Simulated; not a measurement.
# Molecular dynamics of Si$_{2}$H$_{7}$ (part 1 of 4)

- system: Si$_{2}$H$_{7}$, multiplicity 2
- method: UKS r2SCANh/cc-pVDZ

It belongs to a series of runs on one base structure; here: dynamics from the highest image of the converged band. Figures and captions count atoms from 1; the log counts them from 0 in places.

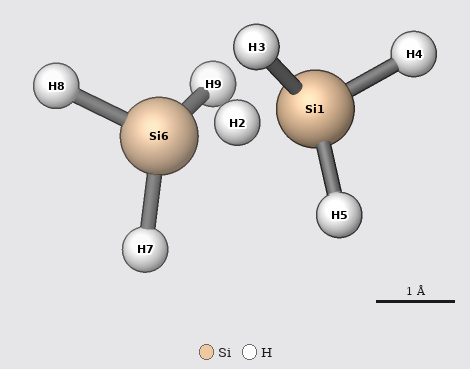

Fig. 1: The starting structure (ball-and-stick view, seen at a tilt; atoms are numbered from 1 in the order of the input).

The input:
```yaml
crystal:
  periodic: [false, false, false]
  atoms:
    - { symbol: Si, position_ang: [0.001655, 3.0e-06, -0.041754] }
    - { symbol: H, position_ang: [-0.000928, -0.000408, 1.734094] }
    - { symbol: H, position_ang: [1.418965, 0.000418, -0.52087] }
    - { symbol: H, position_ang: [-0.7075, 1.227622, -0.519607] }
    - { symbol: H, position_ang: [-0.707141, -1.227444, -0.52058] }
    - { symbol: Si, position_ang: [-0.001688, -0.000147, 3.50776] }
    - { symbol: H, position_ang: [-0.766466, -1.192432, 3.986743] }
    - { symbol: H, position_ang: [1.414799, -0.067058, 3.981971] }
    - { symbol: H, position_ang: [-0.650297, 1.259447, 3.985843] }
magnetization:
  spin_polarized: true
  initial_magnetization: 1
basis:
  gaussian: { orbitals: cc-pVDZ }
hamiltonian:
  xc: r2scanh
md:
  timestep: 0.5
  n_steps: 200
  ensemble: nve
  temperature: 100.0
  initial_velocities: maxwell_boltzmann
  seed: 6851
```

Launch command:
```bash
dft run input.yaml --threads 2 --pin off --max-ram 3072MiB --backend cpu --events-out ev --progress --plain --runs-dir out
```

Log:
```
Engine: dft, aarch64-unknown-linux-gnu
Functional definition: r2SCANh
  parameter a = 0.1
  parameter k0 = 0.174
  parameter k1 = 0.065
  parameter a1 = 4.9479
  exchange = (1 - a)*r2scan_x(k0 = k0, k1 = k1, a1 = a1) + a*exact_x
  correlation = r2scan_c
791 factors; integrals over basis functions are off by at most 6.8e-4 eV
mean field evaluation 1: about -15864.4007 eV, gradient 6.5e0 eV
mean field evaluation 2: about -15864.7744 eV, gradient 2.0e0 eV
mean field evaluation 4: about -15864.8093 eV, gradient 1.8e-1 eV
mean field evaluation 8: about -15864.8079 eV, gradient 3.7e-3 eV
mean field -15864.80794400 eV, -583.0209383889 hartree, gradient 1.4e-5 eV, S^2 0.760260; 0 other end points of the search recorded, 0 dependent functions left out
the calculation of the forces begins
reference -15864.80795663 eV, -583.0209388532 hartree; 18, 17 occupied and 53, 54 virtual orbitals, 791 factors
md step     0: t =     0.00 fs  T =   100.0 K  F+E_penalty+E_count = -15864.80794400 eV  E_kin = 0.090482 eV  conserved = -15864.71746200 eV  (25 SCF iters)
these checks for a lower state are left out or cut short: starts, cluster_reference, orbital_swaps, neighbouring_geometries, increment
791 factors; integrals over basis functions are off by at most 6.9e-4 eV
mean field evaluation 16: about -15864.8073 eV, gradient 2.5e-1 eV
mean field -15864.80585574 eV, -583.0208616469 hartree, gradient 9.9e-6 eV, S^2 0.760275; 0 other end points of the search recorded, 0 dependent functions left out
the calculation of the forces begins
reference -15864.80586838 eV, -583.0208621111 hartree; 18, 17 occupied and 53, 54 virtual orbitals, 791 factors
md step     1: t =     0.50 fs  T =    97.7 K  F+E_penalty+E_count = -15864.80585574 eV  E_kin = 0.088415 eV  conserved = -15864.71744057 eV  (24 SCF iters)
[... from here on the SCF iterations and repeated set-up lines of each step are left out, up to the last step ...]
md step     2: t =     1.00 fs  T =    91.2 K  F+E_penalty+E_count = -15864.79991981 eV  E_kin = 0.082538 eV  conserved = -15864.71738142 eV  (25 SCF iters)
md step     3: t =     1.50 fs  T =    81.5 K  F+E_penalty+E_count = -15864.79107154 eV  E_kin = 0.073777 eV  conserved = -15864.71729468 eV  (24 SCF iters)
md step     4: t =     2.00 fs  T =    70.2 K  F+E_penalty+E_count = -15864.78068416 eV  E_kin = 0.063489 eV  conserved = -15864.71719505 eV  (24 SCF iters)
md step     5: t =     2.50 fs  T =    58.8 K  F+E_penalty+E_count = -15864.77033704 eV  E_kin = 0.053238 eV  conserved = -15864.71709895 eV  (25 SCF iters)
md step     6: t =     3.00 fs  T =    49.2 K  F+E_penalty+E_count = -15864.76155189 eV  E_kin = 0.044529 eV  conserved = -15864.71702257 eV  (25 SCF iters)
md step     7: t =     3.50 fs  T =    42.6 K  F+E_penalty+E_count = -15864.75553829 eV  E_kin = 0.038560 eV  conserved = -15864.71697835 eV  (24 SCF iters)
md step     8: t =     4.00 fs  T =    39.8 K  F+E_penalty+E_count = -15864.75299661 eV  E_kin = 0.036024 eV  conserved = -15864.71697280 eV  (24 SCF iters)
md step     9: t =     4.50 fs  T =    40.9 K  F+E_penalty+E_count = -15864.75401381 eV  E_kin = 0.037008 eV  conserved = -15864.71700578 eV  (25 SCF iters)
md step    10: t =     5.00 fs  T =    45.3 K  F+E_penalty+E_count = -15864.75806865 eV  E_kin = 0.040999 eV  conserved = -15864.71706994 eV  (24 SCF iters)
md step    11: t =     5.50 fs  T =    51.9 K  F+E_penalty+E_count = -15864.76414419 eV  E_kin = 0.046991 eV  conserved = -15864.71715308 eV  (25 SCF iters)
md step    12: t =     6.00 fs  T =    59.3 K  F+E_penalty+E_count = -15864.77092050 eV  E_kin = 0.053680 eV  conserved = -15864.71724060 eV  (26 SCF iters)
md step    13: t =     6.50 fs  T =    66.0 K  F+E_penalty+E_count = -15864.77700988 eV  E_kin = 0.059693 eV  conserved = -15864.71731734 eV  (25 SCF iters)
md step    14: t =     7.00 fs  T =    70.5 K  F+E_penalty+E_count = -15864.78119668 eV  E_kin = 0.063826 eV  conserved = -15864.71737035 eV  (24 SCF iters)
md step    15: t =     7.50 fs  T =    72.1 K  F+E_penalty+E_count = -15864.78264462 eV  E_kin = 0.065254 eV  conserved = -15864.71739034 eV  (25 SCF iters)
md step    16: t =     8.00 fs  T =    70.4 K  F+E_penalty+E_count = -15864.78104484 eV  E_kin = 0.063672 eV  conserved = -15864.71737298 eV  (24 SCF iters)
md step    17: t =     8.50 fs  T =    65.6 K  F+E_penalty+E_count = -15864.77668437 eV  E_kin = 0.059365 eV  conserved = -15864.71731964 eV  (24 SCF iters)
md step    18: t =     9.00 fs  T =    58.8 K  F+E_penalty+E_count = -15864.77042248 eV  E_kin = 0.053185 eV  conserved = -15864.71723770 eV  (25 SCF iters)
md step    19: t =     9.50 fs  T =    51.3 K  F+E_penalty+E_count = -15864.76357066 eV  E_kin = 0.046430 eV  conserved = -15864.71714018 eV  (24 SCF iters)
md step    20: t =    10.00 fs  T =    44.9 K  F+E_penalty+E_count = -15864.75768449 eV  E_kin = 0.040640 eV  conserved = -15864.71704453 eV  (28 SCF iters)
md step    21: t =    10.50 fs  T =    41.2 K  F+E_penalty+E_count = -15864.75429069 eV  E_kin = 0.037322 eV  conserved = -15864.71696857 eV  (24 SCF iters)
md step    22: t =    11.00 fs  T =    41.6 K  F+E_penalty+E_count = -15864.75459929 eV  E_kin = 0.037671 eV  conserved = -15864.71692870 eV  (25 SCF iters)
md step    23: t =    11.50 fs  T =    46.8 K  F+E_penalty+E_count = -15864.75925190 eV  E_kin = 0.042317 eV  conserved = -15864.71693476 eV  (25 SCF iters)
md step    24: t =    12.00 fs  T =    56.6 K  F+E_penalty+E_count = -15864.76816758 eV  E_kin = 0.051179 eV  conserved = -15864.71698846 eV  (24 SCF iters)
md step    25: t =    12.50 fs  T =    70.1 K  F+E_penalty+E_count = -15864.78052050 eV  E_kin = 0.063438 eV  conserved = -15864.71708219 eV  (26 SCF iters)
md step    26: t =    13.00 fs  T =    85.8 K  F+E_penalty+E_count = -15864.79485992 eV  E_kin = 0.077659 eV  conserved = -15864.71720099 eV  (26 SCF iters)
md step    27: t =    13.50 fs  T =   101.7 K  F+E_penalty+E_count = -15864.80934659 eV  E_kin = 0.092021 eV  conserved = -15864.71732578 eV  (25 SCF iters)
md step    28: t =    14.00 fs  T =   115.6 K  F+E_penalty+E_count = -15864.82205593 eV  E_kin = 0.104619 eV  conserved = -15864.71743658 eV  (26 SCF iters)
md step    29: t =    14.50 fs  T =   125.7 K  F+E_penalty+E_count = -15864.83129035 eV  E_kin = 0.113773 eV  conserved = -15864.71751691 eV  (27 SCF iters)
md step    30: t =    15.00 fs  T =   130.7 K  F+E_penalty+E_count = -15864.83584133 eV  E_kin = 0.118286 eV  conserved = -15864.71755567 eV  (27 SCF iters)
md step    31: t =    15.50 fs  T =   130.0 K  F+E_penalty+E_count = -15864.83516544 eV  E_kin = 0.117617 eV  conserved = -15864.71754827 eV  (27 SCF iters)
md step    32: t =    16.00 fs  T =   123.7 K  F+E_penalty+E_count = -15864.82945743 eV  E_kin = 0.111961 eV  conserved = -15864.71749638 eV  (27 SCF iters)
md step    33: t =    16.50 fs  T =   113.0 K  F+E_penalty+E_count = -15864.81961964 eV  E_kin = 0.102212 eV  conserved = -15864.71740761 eV  (24 SCF iters)
md step    34: t =    17.00 fs  T =    99.3 K  F+E_penalty+E_count = -15864.80713576 eV  E_kin = 0.089841 eV  conserved = -15864.71729496 eV  (24 SCF iters)
md step    35: t =    17.50 fs  T =    84.8 K  F+E_penalty+E_count = -15864.79386192 eV  E_kin = 0.076687 eV  conserved = -15864.71717445 eV  (25 SCF iters)
md step    36: t =    18.00 fs  T =    71.5 K  F+E_penalty+E_count = -15864.78176271 eV  E_kin = 0.064698 eV  conserved = -15864.71706426 eV  (24 SCF iters)
md step    37: t =    18.50 fs  T =    61.5 K  F+E_penalty+E_count = -15864.77262355 eV  E_kin = 0.055642 eV  conserved = -15864.71698130 eV  (24 SCF iters)
md step    38: t =    19.00 fs  T =    56.2 K  F+E_penalty+E_count = -15864.76778284 eV  E_kin = 0.050844 eV  conserved = -15864.71693889 eV  (25 SCF iters)
md step    39: t =    19.50 fs  T =    56.3 K  F+E_penalty+E_count = -15864.76792188 eV  E_kin = 0.050977 eV  conserved = -15864.71694491 eV  (24 SCF iters)
md step    40: t =    20.00 fs  T =    61.8 K  F+E_penalty+E_count = -15864.77294732 eV  E_kin = 0.055948 eV  conserved = -15864.71699899 eV  (24 SCF iters)
md step    41: t =    20.50 fs  T =    71.7 K  F+E_penalty+E_count = -15864.78199758 eV  E_kin = 0.064905 eV  conserved = -15864.71709285 eV  (24 SCF iters)
md step    42: t =    21.00 fs  T =    84.4 K  F+E_penalty+E_count = -15864.79357854 eV  E_kin = 0.076368 eV  conserved = -15864.71721088 eV  (24 SCF iters)
md step    43: t =    21.50 fs  T =    97.8 K  F+E_penalty+E_count = -15864.80581364 eV  E_kin = 0.088481 eV  conserved = -15864.71733277 eV  (27 SCF iters)
md step    44: t =    22.00 fs  T =   109.8 K  F+E_penalty+E_count = -15864.81676581 eV  E_kin = 0.099329 eV  conserved = -15864.71743700 eV  (25 SCF iters)
md step    45: t =    22.50 fs  T =   118.6 K  F+E_penalty+E_count = -15864.82477295 eV  E_kin = 0.107267 eV  conserved = -15864.71750547 eV  (24 SCF iters)
md step    46: t =    23.00 fs  T =   122.9 K  F+E_penalty+E_count = -15864.82873142 eV  E_kin = 0.111205 eV  conserved = -15864.71752676 eV  (25 SCF iters)
md step    47: t =    23.50 fs  T =   122.4 K  F+E_penalty+E_count = -15864.82827564 eV  E_kin = 0.110778 eV  conserved = -15864.71749780 eV  (24 SCF iters)
md step    48: t =    24.00 fs  T =   117.6 K  F+E_penalty+E_count = -15864.82382501 eV  E_kin = 0.106400 eV  conserved = -15864.71742455 eV  (24 SCF iters)
md step    49: t =    24.50 fs  T =   109.6 K  F+E_penalty+E_count = -15864.81648798 eV  E_kin = 0.099166 eV  conserved = -15864.71732173 eV  (25 SCF iters)
md step    50: t =    25.00 fs  T =   100.2 K  F+E_penalty+E_count = -15864.80783377 eV  E_kin = 0.090624 eV  conserved = -15864.71720984 eV  (24 SCF iters)
md step    51: t =    25.50 fs  T =    91.1 K  F+E_penalty+E_count = -15864.79957575 eV  E_kin = 0.082466 eV  conserved = -15864.71711023 eV  (25 SCF iters)
md step    52: t =    26.00 fs  T =    84.2 K  F+E_penalty+E_count = -15864.79323572 eV  E_kin = 0.076194 eV  conserved = -15864.71704127 eV  (25 SCF iters)
md step    53: t =    26.50 fs  T =    80.5 K  F+E_penalty+E_count = -15864.78985518 eV  E_kin = 0.072840 eV  conserved = -15864.71701504 eV  (24 SCF iters)
md step    54: t =    27.00 fs  T =    80.4 K  F+E_penalty+E_count = -15864.78980900 eV  E_kin = 0.072774 eV  conserved = -15864.71703456 eV  (24 SCF iters)
md step    55: t =    27.50 fs  T =    83.6 K  F+E_penalty+E_count = -15864.79276005 eV  E_kin = 0.075668 eV  conserved = -15864.71709251 eV  (24 SCF iters)
md step    56: t =    28.00 fs  T =    89.1 K  F+E_penalty+E_count = -15864.79776631 eV  E_kin = 0.080591 eV  conserved = -15864.71717531 eV  (24 SCF iters)
md step    57: t =    28.50 fs  T =    95.3 K  F+E_penalty+E_count = -15864.80350420 eV  E_kin = 0.086241 eV  conserved = -15864.71726362 eV  (25 SCF iters)
md step    58: t =    29.00 fs  T =   100.8 K  F+E_penalty+E_count = -15864.80856404 eV  E_kin = 0.091225 eV  conserved = -15864.71733894 eV  (25 SCF iters)
md step    59: t =    29.50 fs  T =   104.3 K  F+E_penalty+E_count = -15864.81174407 eV  E_kin = 0.094358 eV  conserved = -15864.71738593 eV  (24 SCF iters)
md step    60: t =    30.00 fs  T =   104.9 K  F+E_penalty+E_count = -15864.81229151 eV  E_kin = 0.094896 eV  conserved = -15864.71739524 eV  (24 SCF iters)
md step    61: t =    30.50 fs  T =   102.4 K  F+E_penalty+E_count = -15864.81004916 eV  E_kin = 0.092684 eV  conserved = -15864.71736488 eV  (24 SCF iters)
md step    62: t =    31.00 fs  T =    97.5 K  F+E_penalty+E_count = -15864.80548842 eV  E_kin = 0.088188 eV  conserved = -15864.71729992 eV  (24 SCF iters)
md step    63: t =    31.50 fs  T =    91.1 K  F+E_penalty+E_count = -15864.79962967 eV  E_kin = 0.082418 eV  conserved = -15864.71721145 eV  (24 SCF iters)
md step    64: t =    32.00 fs  T =    84.8 K  F+E_penalty+E_count = -15864.79386750 eV  E_kin = 0.076753 eV  conserved = -15864.71711477 eV  (25 SCF iters)
md step    65: t =    32.50 fs  T =    80.4 K  F+E_penalty+E_count = -15864.78973022 eV  E_kin = 0.072704 eV  conserved = -15864.71702635 eV  (24 SCF iters)
md step    66: t =    33.00 fs  T =    79.2 K  F+E_penalty+E_count = -15864.78861551 eV  E_kin = 0.071654 eV  conserved = -15864.71696198 eV  (28 SCF iters)
md step    67: t =    33.50 fs  T =    82.5 K  F+E_penalty+E_count = -15864.79154300 eV  E_kin = 0.074609 eV  conserved = -15864.71693353 eV  (25 SCF iters)
md step    68: t =    34.00 fs  T =    90.6 K  F+E_penalty+E_count = -15864.79896769 eV  E_kin = 0.082021 eV  conserved = -15864.71694718 eV  (25 SCF iters)
md step    69: t =    34.50 fs  T =   103.5 K  F+E_penalty+E_count = -15864.81068303 eV  E_kin = 0.093680 eV  conserved = -15864.71700279 eV  (25 SCF iters)
md step    70: t =    35.00 fs  T =   120.2 K  F+E_penalty+E_count = -15864.82582560 eV  E_kin = 0.108731 eV  conserved = -15864.71709439 eV  (25 SCF iters)
md step    71: t =    35.50 fs  T =   139.0 K  F+E_penalty+E_count = -15864.84297361 eV  E_kin = 0.125763 eV  conserved = -15864.71721092 eV  (25 SCF iters)
md step    72: t =    36.00 fs  T =   158.0 K  F+E_penalty+E_count = -15864.86032113 eV  E_kin = 0.142982 eV  conserved = -15864.71733904 eV  (25 SCF iters)
md step    73: t =    36.50 fs  T =   175.1 K  F+E_penalty+E_count = -15864.87589912 eV  E_kin = 0.158436 eV  conserved = -15864.71746352 eV  (26 SCF iters)
md step    74: t =    37.00 fs  T =   188.2 K  F+E_penalty+E_count = -15864.88782019 eV  E_kin = 0.170251 eV  conserved = -15864.71756918 eV  (27 SCF iters)
md step    75: t =    37.50 fs  T =   195.5 K  F+E_penalty+E_count = -15864.89452121 eV  E_kin = 0.176879 eV  conserved = -15864.71764203 eV  (27 SCF iters)
md step    76: t =    38.00 fs  T =   196.0 K  F+E_penalty+E_count = -15864.89498785 eV  E_kin = 0.177319 eV  conserved = -15864.71766912 eV  (27 SCF iters)
md step    77: t =    38.50 fs  T =   189.3 K  F+E_penalty+E_count = -15864.88895348 eV  E_kin = 0.171314 eV  conserved = -15864.71763996 eV  (27 SCF iters)
md step    78: t =    39.00 fs  T =   176.3 K  F+E_penalty+E_count = -15864.87704572 eV  E_kin = 0.159494 eV  conserved = -15864.71755149 eV  (26 SCF iters)
md step    79: t =    39.50 fs  T =   158.5 K  F+E_penalty+E_count = -15864.86081991 eV  E_kin = 0.143410 eV  conserved = -15864.71741013 eV  (27 SCF iters)
md step    80: t =    40.00 fs  T =   138.6 K  F+E_penalty+E_count = -15864.84264220 eV  E_kin = 0.125409 eV  conserved = -15864.71723367 eV  (25 SCF iters)
md step    81: t =    40.50 fs  T =   119.7 K  F+E_penalty+E_count = -15864.82539808 eV  E_kin = 0.108348 eV  conserved = -15864.71705026 eV  (24 SCF iters)
md step    82: t =    41.00 fs  T =   105.1 K  F+E_penalty+E_count = -15864.81203629 eV  E_kin = 0.095140 eV  conserved = -15864.71689639 eV  (24 SCF iters)
md step    83: t =    41.50 fs  T =    97.5 K  F+E_penalty+E_count = -15864.80500528 eV  E_kin = 0.088198 eV  conserved = -15864.71680728 eV  (23 SCF iters)
md step    84: t =    42.00 fs  T =    98.3 K  F+E_penalty+E_count = -15864.80571246 eV  E_kin = 0.088906 eV  conserved = -15864.71680659 eV  (24 SCF iters)
md step    85: t =    42.50 fs  T =   107.5 K  F+E_penalty+E_count = -15864.81416407 eV  E_kin = 0.097266 eV  conserved = -15864.71689812 eV  (23 SCF iters)
md step    86: t =    43.00 fs  T =   123.6 K  F+E_penalty+E_count = -15864.82891245 eV  E_kin = 0.111849 eV  conserved = -15864.71706380 eV  (24 SCF iters)
md step    87: t =    43.50 fs  T =   143.8 K  F+E_penalty+E_count = -15864.84734590 eV  E_kin = 0.130079 eV  conserved = -15864.71726663 eV  (24 SCF iters)
md step    88: t =    44.00 fs  T =   164.4 K  F+E_penalty+E_count = -15864.86625552 eV  E_kin = 0.148793 eV  conserved = -15864.71746292 eV  (24 SCF iters)
md step    89: t =    44.50 fs  T =   182.2 K  F+E_penalty+E_count = -15864.88251564 eV  E_kin = 0.164903 eV  conserved = -15864.71761251 eV  (26 SCF iters)
md step    90: t =    45.00 fs  T =   194.5 K  F+E_penalty+E_count = -15864.89370397 eV  E_kin = 0.176014 eV  conserved = -15864.71768988 eV  (24 SCF iters)
md step    91: t =    45.50 fs  T =   199.8 K  F+E_penalty+E_count = -15864.89851058 eV  E_kin = 0.180823 eV  conserved = -15864.71768719 eV  (27 SCF iters)
md step    92: t =    46.00 fs  T =   198.1 K  F+E_penalty+E_count = -15864.89687302 eV  E_kin = 0.179260 eV  conserved = -15864.71761284 eV  (24 SCF iters)
md step    93: t =    46.50 fs  T =   190.5 K  F+E_penalty+E_count = -15864.88985605 eV  E_kin = 0.172368 eV  conserved = -15864.71748756 eV  (25 SCF iters)
md step    94: t =    47.00 fs  T =   179.0 K  F+E_penalty+E_count = -15864.87933828 eV  E_kin = 0.162000 eV  conserved = -15864.71733825 eV  (24 SCF iters)
md step    95: t =    47.50 fs  T =   166.2 K  F+E_penalty+E_count = -15864.86759216 eV  E_kin = 0.150399 eV  conserved = -15864.71719300 eV  (24 SCF iters)
md step    96: t =    48.00 fs  T =   154.5 K  F+E_penalty+E_count = -15864.85684866 eV  E_kin = 0.139774 eV  conserved = -15864.71707510 eV  (24 SCF iters)
md step    97: t =    48.50 fs  T =   145.8 K  F+E_penalty+E_count = -15864.84893218 eV  E_kin = 0.131933 eV  conserved = -15864.71699933 eV  (25 SCF iters)
md step    98: t =    49.00 fs  T =   141.5 K  F+E_penalty+E_count = -15864.84502149 eV  E_kin = 0.128050 eV  conserved = -15864.71697128 eV  (25 SCF iters)
md step    99: t =    49.50 fs  T =   142.1 K  F+E_penalty+E_count = -15864.84555473 eV  E_kin = 0.128567 eV  conserved = -15864.71698758 eV  (25 SCF iters)
md step   100: t =    50.00 fs  T =   147.2 K  F+E_penalty+E_count = -15864.85027277 eV  E_kin = 0.133234 eV  conserved = -15864.71703834 eV  (24 SCF iters)
md step   101: t =    50.50 fs  T =   156.1 K  F+E_penalty+E_count = -15864.85836954 eV  E_kin = 0.141260 eV  conserved = -15864.71710991 eV  (24 SCF iters)
md step   102: t =    51.00 fs  T =   167.5 K  F+E_penalty+E_count = -15864.86870452 eV  E_kin = 0.151516 eV  conserved = -15864.71718819 eV  (24 SCF iters)
md step   103: t =    51.50 fs  T =   179.9 K  F+E_penalty+E_count = -15864.88002828 eV  E_kin = 0.162768 eV  conserved = -15864.71726052 eV  (25 SCF iters)
md step   104: t =    52.00 fs  T =   192.2 K  F+E_penalty+E_count = -15864.89118453 eV  E_kin = 0.173867 eV  conserved = -15864.71731767 eV  (25 SCF iters)
md step   105: t =    52.50 fs  T =   203.3 K  F+E_penalty+E_count = -15864.90126091 eV  E_kin = 0.183906 eV  conserved = -15864.71735455 eV  (24 SCF iters)
md step   106: t =    53.00 fs  T =   212.5 K  F+E_penalty+E_count = -15864.90967526 eV  E_kin = 0.192305 eV  conserved = -15864.71737038 eV  (25 SCF iters)
md step   107: t =    53.50 fs  T =   219.7 K  F+E_penalty+E_count = -15864.91619281 eV  E_kin = 0.198824 eV  conserved = -15864.71736845 eV  (24 SCF iters)
```

Time and hardware: the r2SCANh/cc-pVDZ dynamics run behind this (9 atoms in its input) took 10 min of wall time on 2 threads of Arm Neoverse V1, with a peak memory of 0.21 GiB. The host was shared, and the program was a development build.
